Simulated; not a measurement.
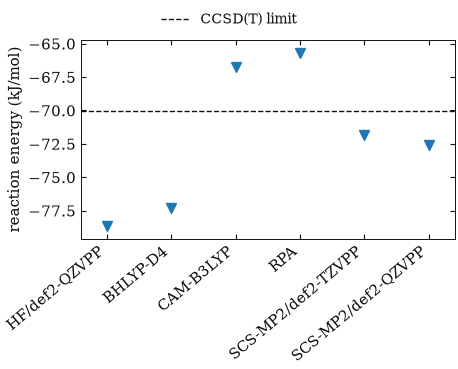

Electronic reaction energy of CH₉GeNSi ([SiH3]N[CH2][GeH3]) + CH₅AlS ([CH3][AlH][SH]) → CH₇AlGeS ([CH3][AlH][S][GeH3]) + CH₇NSi (CN[SiH3]) (SMILES in brackets) at several levels (functionals in def2-TZVPP unless a basis is named), isolated molecules at PBE0-D4 triple-zeta geometries, minima by their frequencies, no zero-point or thermal terms. The line is frozen-core CCSD(T) at the basis limit (MP2 extrapolated from triple and quadruple zeta, plus CCSD(T) less MP2 in a smaller set). RPA holds a correlation term that converges slowly with the basis, so part of the distance to the limit is basis error. No dispersion term is added to CAM-B3LYP. The distance of SCS-MP2/def2-TZVPP and SCS-MP2/def2-QZVPP to the limit includes basis error.

What range do the values span, the line included?

Answer. From −78.6 kJ/mol (HF/def2-QZVPP) to −65.7 kJ/mol (RPA).

Give the values.

Answer.
| level | kJ/mol | less CCSD(T) limit |
| --- | --- | --- |
| HF/def2-QZVPP | −78.6 | −8.6 |
| BHLYP-D4 | −77.3 | −7.2 |
| CAM-B3LYP | −66.8 | 3.3 |
| RPA | −65.7 | 4.3 |
| SCS-MP2/def2-TZVPP | −71.8 | −1.8 |
| SCS-MP2/def2-QZVPP | −72.6 | −2.5 |
| CCSD(T) limit | −70.0 | 0.0 |

Caveats: no scalar relativity up to krypton; outer-core shells are correlated without core-valence functions, which makes the correlated values less sure; one conformer of each flexible molecule.
